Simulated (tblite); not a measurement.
# Frequency calculation of C$_{6}$H$_{13}$ClOSi

C$_{6}$H$_{13}$ClOSi, computed with GFN2-xTB harmonic vibrations, gas phase (tblite 0.8.0).

It belongs to a series of runs on one base structure; here: C replaced by Si.

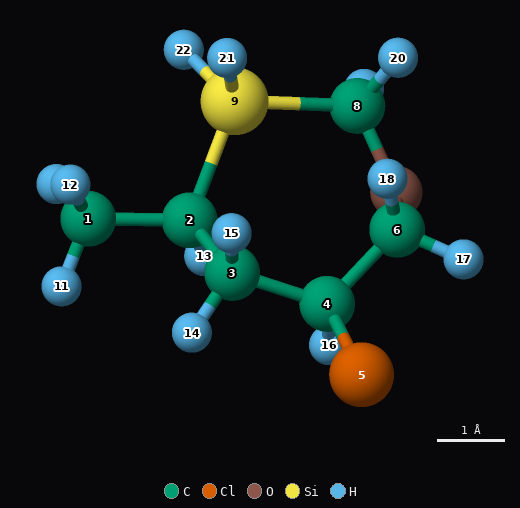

Fig. 1: The input geometry (ball-and-stick view, seen at a tilt; atoms are numbered from 1 in the order of the input).

### Key numbers

```tsv
quantity	value
outcome	converged
total energy	−811.3395 eV
zero-point energy	111.1100 kcal/mol
hardware	1 CPU thread, shared host
wall time	1.2 s
peak memory	0.18 GiB
```

### Input
```
{"job": {"kind": "ir", "xc": "GFN2-xTB", "basis": "xTB"}, "charge": 0, "multiplicity": 1}
C     -2.224973    -1.301067    -0.413493
C     -0.928281    -0.495723    -0.492653
C      0.226110    -1.337652     0.068385
C      1.603509    -0.840035    -0.346020
Cl     2.813545    -2.034817     0.222927
C      2.013642     0.531469     0.202487
O      1.472730     1.579672    -0.561359
C      0.386424     2.274356     0.032593
Si    -1.130960     1.167365     0.420970
H     -3.050402    -0.739467    -0.843015
H     -2.132235    -2.241172    -0.955077
H     -2.471699    -1.528466     0.621132
H     -0.716872    -0.305718    -1.550896
H      0.124009    -2.363775    -0.298426
H      0.169729    -1.377368     1.159550
H      1.691367    -0.814366    -1.436160
H      3.104297     0.621489     0.127416
H      1.733961     0.617783     1.258494
H      0.126961     3.038790    -0.700856
H      0.736673     2.801137     0.930417
H     -1.209478     0.913620     1.867541
H     -2.348466     1.853330    -0.019612
```

The first line tells a small driver script what to run in tblite; the rest is the geometry in Å.

Launch command:
```bash
OMP_NUM_THREADS=1 python <driver script> task.json out
```

### Log
```
mode    cm-1     km/mol
  1      58.9      0.32
  2      78.7      1.76
  3     131.3      1.87
  4     179.1      0.27
  5     198.0      2.16
  6     231.1      1.07
  7     278.8      5.23
  8     296.7      2.95
  9     327.6      3.31
 10     362.4      5.16
 11     369.3      5.19
 12     436.0      6.90
 13     471.1     22.49
 14     487.5     57.82
 15     579.0      0.70
 16     647.9     63.96
 17     684.0     54.23
 18     754.2    197.79
 19     778.0     35.22
 20     781.4    184.00
 21     787.3     77.23
 22     890.6      4.28
 23     900.8      5.91
 24     951.8     11.83
 25     983.1     13.13
 26    1013.1      7.08
 27    1045.2     23.19
 28    1087.0     12.55
 29    1103.8     45.74
 30    1121.4      6.76
 31    1136.4      1.49
 32    1164.1     11.45
 33    1182.1     16.63
 34    1224.5      5.08
 35    1262.5     12.28
 36    1277.6      1.42
 37    1286.9      5.01
 38    1298.2      3.65
 39    1313.6      1.19
 40    1334.9      3.28
 41    1349.2      2.43
 42    1421.0      1.11
 43    1457.8      0.62
 44    1464.4      2.24
 45    1494.9      1.64
 46    1507.4      2.11
 47    1509.7      4.35
 48    2206.4    291.53
 49    2252.8    316.79
 50    2866.9     55.14
 51    2918.7     28.56
 52    2924.2     21.76
 53    2927.4     34.90
 54    2940.9      8.89
 55    2949.1     37.39
 56    2967.2     31.53
 57    2980.6     28.62
 58    3013.2     42.75
 59    3032.3     39.82
 60    3042.8     30.27
```

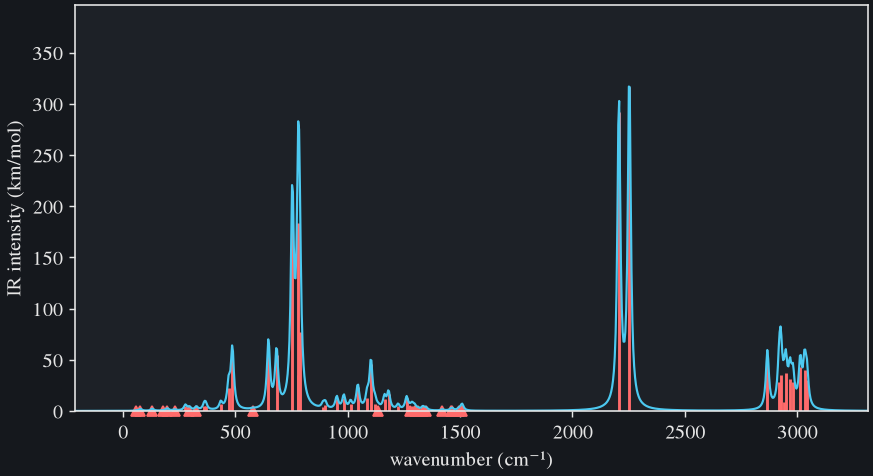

Fig. 2: Harmonic infrared spectrum, unscaled: sticks (degenerate modes added up, dark ones marked on the axis) with a Lorentzian envelope of 16 cm⁻¹ full width, scaled to the tallest stick. 60 modes from 59 to 3043 cm⁻¹, none imaginary. The strongest line is at 2253 cm⁻¹ (317 km/mol).

Hardware used: one thread of Arm Neoverse V1. The machine was shared with other jobs.
